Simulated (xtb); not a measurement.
C$_{3}$H$_{9}$BSi: single-point calculation

- system: C$_{3}$H$_{9}$BSi
- method: GFN1-xTB (xtb 6.7.1 later snapshot)

The geometry comes from this level: GFN2-xTB.

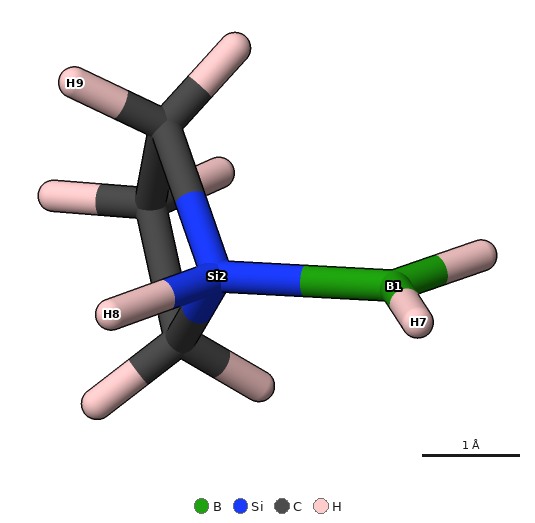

Figure 1. The structure (stick view, seen at a tilt; atoms are numbered from 1 in the order of the input).

### Input file (start.xyz)
```
14

B     -1.84088     1.60200     0.34083
Si    -0.09068     0.98759    -0.24121
C      0.93845    -0.12065     0.96007
C      0.78675    -1.34746     0.04374
C      0.02327    -0.72068    -1.13588
H     -2.59681     0.89718     0.88807
H     -2.18663     2.70359     0.15582
H      0.82088     1.94298    -0.91227
H      1.97554     0.17997     1.08565
H      0.52367    -0.27669     1.95351
H      1.74709    -1.76580    -0.25588
H      0.21409    -2.14197     0.52117
H     -0.91873    -1.22150    -1.34881
H      0.60400    -0.71856    -2.05481
```

### File .CHRG
```
0
```

### File .UHF
```
0
```

### File xcontrol
```
$scc
   guess=gasteiger
$end
```

Machine: 1 thread of Arm Neoverse N1, 24 GiB of memory available, shared host.

Run as:
```bash
xtb --input xcontrol --gfn 1 --scc -- start.xyz | tee out.txt
```

### What the program printed
```
* xtb version 6.7.1
   ID    Z sym.   atoms
    1    5 B      1
    2   14 Si     2
    3    6 C      3-5
    4    1 H      6-14

           -------------------------------------------------
          |                Calculation Setup                |
           -------------------------------------------------

          program call               : xtb --input xcontrol --gfn 1 --scc -- start.xyz
          coordinate file            : start.xyz
          omp threads                :                     1

using D3 CN
 sum q :  0.8881784D-15
 point charge moment (au)
     X       Y       Z
  -0.1157   0.2316  -0.0150  total (Debye):    0.659

           -------------------------------------------------
          |                 G F N 1 - x T B                 |
           -------------------------------------------------

      * Hamiltonian:
        H0-scaling (s, p, d)           1.850000    2.250000    2.000000
        zeta-weighting                 0.000000
      * Dispersion:
        s8                             2.400000
        a1                             0.630000
        a2                             5.000000
        s9                             0.000000
      * Repulsion:
        kExp                           1.500000
        rExp                           1.000000
      * Coulomb:
        alpha                          2.000000
        third order                    atomic
        anisotropic                    false
      * Halogen bond correction:
        rad-scale                      1.300000
        damping                        0.440000

          ...................................................
          :                      SETUP                      :
          :.................................................:
          :  # basis functions                  44          :
          :  # atomic orbitals                  43          :
          :  # shells                           29          :
          :  # electrons                        28          :
          :  # halogen bonds                     0          :
          :  max. iterations                   250          :
          :  Hamiltonian                  GFN1-xTB          :
          :  restarted?                      false          :
          :  GBSA solvation                  false          :
          :  PC potential                    false          :
          :  electronic temp.          300.0000000     K    :
          :  accuracy                    1.0000000          :
          :  -> integral cutoff          0.2500000E+02      :
          :  -> integral neglect         0.1000000E-07      :
          :  -> SCF convergence          0.1000000E-05 Eh   :
          :  -> wf. convergence          0.2000000E-04 e    :
          :  Broyden damping             0.4000000          :
          :  net charge                          0          :
          :  unpaired electrons                  0          :
          ...................................................

 iter      E             dE          RMSdq      gap      omega  full diag
   1    -14.5337068 -0.145337E+02  0.814E+00    2.35       0.0  T
   2    -14.5504681 -0.167613E-01  0.463E+00    2.01       1.0  T
   3    -14.5503925  0.756230E-04  0.583E-01    2.18       1.0  T
   4    -14.5508669 -0.474451E-03  0.565E-02    2.10       1.0  T
   5    -14.5508877 -0.207376E-04  0.141E-02    2.10       1.9  T
   6    -14.5508885 -0.783058E-06  0.481E-03    2.09       5.6  T
   7    -14.5508885 -0.489404E-07  0.122E-03    2.09      21.8  T
   8    -14.5508885 -0.435013E-08  0.128E-04    2.09     208.3  T
   9    -14.5508885 -0.113367E-09  0.781E-05    2.09     342.1  T

   *** convergence criteria satisfied after 9 iterations ***

         #    Occupation            Energy/Eh            Energy/eV
      -------------------------------------------------------------
         1        2.0000           -0.6521426             -17.7457
       ...           ...                  ...                  ...
         8        2.0000           -0.5009328             -13.6311
         9        2.0000           -0.4777495             -13.0002
        10        2.0000           -0.4745849             -12.9141
        11        2.0000           -0.4647996             -12.6478
        12        2.0000           -0.4397556             -11.9664
        13        2.0000           -0.4119244             -11.2090
        14        2.0000           -0.4094254             -11.1410 (HOMO)
        15                         -0.3324895              -9.0475 (LUMO)
        16                         -0.1756467              -4.7796
        17                         -0.1665465              -4.5320
        18                         -0.1324612              -3.6045
        19                         -0.1149969              -3.1292
       ...                                ...                  ...
        43                          1.3055804              35.5267
      -------------------------------------------------------------
                  HL-Gap            0.0769359 Eh            2.0935 eV
             Fermi-level           -0.3709575 Eh          -10.0943 eV

 SCC (total)                   0 d,  0 h,  0 min,  0.016 sec
 SCC setup                      ...        0 min,  0.000 sec (  0.733%)
 Dispersion                     ...        0 min,  0.000 sec (  0.428%)
 classical contributions        ...        0 min,  0.000 sec (  0.093%)
 integral evaluation            ...        0 min,  0.004 sec ( 22.351%)
 iterations                     ...        0 min,  0.004 sec ( 27.370%)
 molecular gradient             ...        0 min,  0.008 sec ( 47.678%)
 printout                       ...        0 min,  0.000 sec (  1.256%)

         :::::::::::::::::::::::::::::::::::::::::::::::::::::
         ::                     SUMMARY                     ::
         :::::::::::::::::::::::::::::::::::::::::::::::::::::
         :: total energy             -14.361850962870 Eh    ::
         :: gradient norm              0.042820684220 Eh/a0 ::
         :: HOMO-LUMO gap              2.093531889221 eV    ::
         ::.................................................::
         :: SCC energy               -14.550888518600 Eh    ::
         :: -> electrostatic           0.004005223242 Eh    ::
         :: repulsion energy           0.194016072117 Eh    ::
         :: dispersion energy         -0.004978516387 Eh    ::
         :: halogen bond corr.         0.000000000000 Eh    ::
         :: add. restraining           0.000000000000 Eh    ::
         :: total charge               0.000000000000 e     ::
         :::::::::::::::::::::::::::::::::::::::::::::::::::::

           -------------------------------------------------
          |                Property Printout                |
           -------------------------------------------------

    * Orbital Energies and Occupations

         #    Occupation            Energy/Eh            Energy/eV
      -------------------------------------------------------------
         1        2.0000           -0.6521426             -17.7457
         2        2.0000           -0.6143553             -16.7175
         3        2.0000           -0.6063331             -16.4992
         4        2.0000           -0.5748295             -15.6419
         5        2.0000           -0.5510542             -14.9949
         6        2.0000           -0.5468402             -14.8803
         7        2.0000           -0.5190328             -14.1236
         8        2.0000           -0.5009328             -13.6311
         9        2.0000           -0.4777495             -13.0002
        10        2.0000           -0.4745849             -12.9141
        11        2.0000           -0.4647996             -12.6478
        12        2.0000           -0.4397556             -11.9664
        13        2.0000           -0.4119244             -11.2090
        14        2.0000           -0.4094254             -11.1410 (HOMO)
        15                         -0.3324895              -9.0475 (LUMO)
        16                         -0.1756467              -4.7796
        17                         -0.1665465              -4.5320
        18                         -0.1324612              -3.6045
        19                         -0.1149969              -3.1292
        20                         -0.0956993              -2.6041
        21                         -0.0945610              -2.5731
        22                         -0.0805614              -2.1922
        23                         -0.0688890              -1.8746
        24                         -0.0577410              -1.5712
        25                         -0.0548600              -1.4928
       ...                                ...                  ...
        43                          1.3055804              35.5267
      -------------------------------------------------------------
                  HL-Gap            0.0769359 Eh            2.0935 eV
             Fermi-level           -0.3709575 Eh          -10.0943 eV

  Mulliken/CM5 charges         n(s)   n(p)   n(d)
     1      0.15842 -0.08405   1.045  1.796  0.000
     2      0.17555  0.02266   1.338  1.919  0.568
     3     -0.16400 -0.23595   1.028  3.136  0.000
     4     -0.01051 -0.11098   1.015  2.995  0.000
     5     -0.16351 -0.23547   1.028  3.136  0.000
     6     -0.05557  0.05417   1.056  0.000  0.000
     7     -0.06246  0.04729   1.062  0.000  0.000
     8     -0.07073  0.01238   1.071  0.000  0.000
     9      0.04272  0.09957   0.957  0.000  0.000
    10      0.03442  0.09113   0.966  0.000  0.000
    11      0.01991  0.07475   0.980  0.000  0.000
    12      0.01858  0.07376   0.981  0.000  0.000
    13      0.03439  0.09109   0.966  0.000  0.000
    14      0.04281  0.09965   0.957  0.000  0.000

Wiberg/Mayer (AO) data.
largest (>0.10) Wiberg bond orders for each atom

 ---------------------------------------------------------------------------
     #   Z sym  total        # sym  WBO       # sym  WBO       # sym  WBO
 ---------------------------------------------------------------------------
     1   5      3.052 --     2      1.033     7      0.938     6      0.929
     2  14      4.284 --     1      1.033     3      0.996     5      0.996
                             8      0.917
     3   6      3.960 --     2      0.996     4      0.975    10      0.952
                             9      0.943
     4   6      3.998 --    12      0.983    11      0.982     5      0.975
                             3      0.975
     5   6      3.961 --     2      0.996     4      0.975    13      0.952
                            14      0.943
     6   1      0.998 --     1      0.929
     7   1      0.997 --     1      0.938
     8   1      0.994 --     2      0.917
     9   1      1.002 --     3      0.943
    10   1      1.003 --     3      0.952
    11   1      1.008 --     4      0.982
    12   1      1.008 --     4      0.983
    13   1      1.004 --     5      0.952
    14   1      1.003 --     5      0.943
 ---------------------------------------------------------------------------

Topologies differ in total number of bonds
Writing topology from bond orders to xtbtopo.mol

 dipole moment from electron density (au)
     X       Y       Z
  -0.2891   0.0582   0.1075  total (Debye):    0.798

           -------------------------------------------------
          | TOTAL ENERGY              -14.361850962870 Eh   |
          | GRADIENT NORM               0.042820684220 Eh/α |
          | HOMO-LUMO GAP               2.093531889221 eV   |
           -------------------------------------------------

------------------------------------------------------------------------
------------------------------------------------------------------------
 total:
 *  cpu-time:     0 d,  0 h,  0 min,  0.024 sec
 * ratio c/w:     1.000 speedup
 SCF:
 *  cpu-time:     0 d,  0 h,  0 min,  0.016 sec
 * ratio c/w:     1.000 speedup
```

### Standard error
```
normal termination of xtb
```

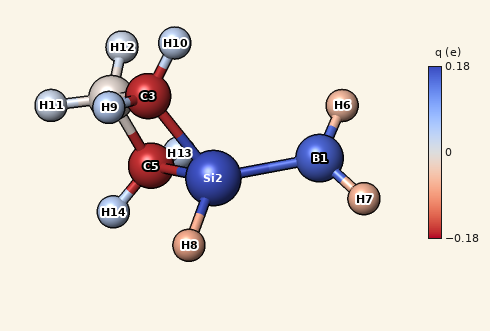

Figure 2. Mulliken charges, as the colour of each atom (ball-and-stick view, seen at a tilt; atoms are numbered from 1 in the order of the input). By element: B +0.16, Si +0.18, C −0.16 to −0.01 and H −0.07 to +0.04 e.

### Summary

| quantity | value |
| --- | --- |
| outcome | converged |
| electrons treated | 28 |
| total energy | −14.361851 hartree |
| dispersion energy | −0.004979 hartree |
| basis functions | 44 |
| HOMO | −11.14 eV |
| LUMO | −9.05 eV |
| dipole moment | 0.80 D |
| peak memory | 0.074 GiB |

Settings chosen away from the usual ones: method = gfn1-xtb; task = energy; x = {"guess": "gasteiger"}.
